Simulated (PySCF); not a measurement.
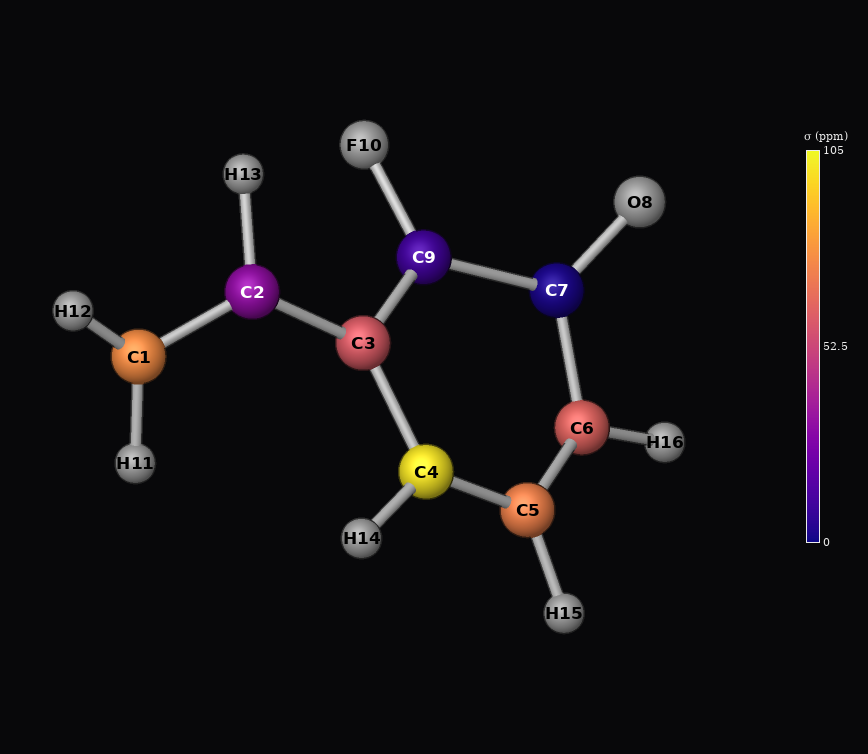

Atoms are coloured by their isotropic NMR shieldings (C only, the others grey). The species has charge −1 and is a spin singlet. Geometry: a frame of a GFN2-xTB molecular-dynamics simulation, not a minimum. Level of theory: GIAO PBE0/pcSseg-1 NMR shielding, non-relativistic, gas phase (PySCF 2.14.0).

**Which C atom is the most shielded (lowest chemical shift)?**

C4 (100.1 ppm).

**Which C atom is the least shielded (highest chemical shift)?**

C7 (2.1 ppm).

**How wide is the range of C shifts?**

98.0 ppm.

List the isotropic NMR shieldings of the C atoms.

```tsv
atom	σ (ppm)
C1	76.6
C2	31.6
C3	60.3
C4	100.1
C5	73.3
C6	63.3
C7	2.1
C9	10.8
```

The PBE0/pcSseg-1 NMR shielding run behind this (16 atoms in its input) took 78 s of wall time on one thread (processor not recorded).
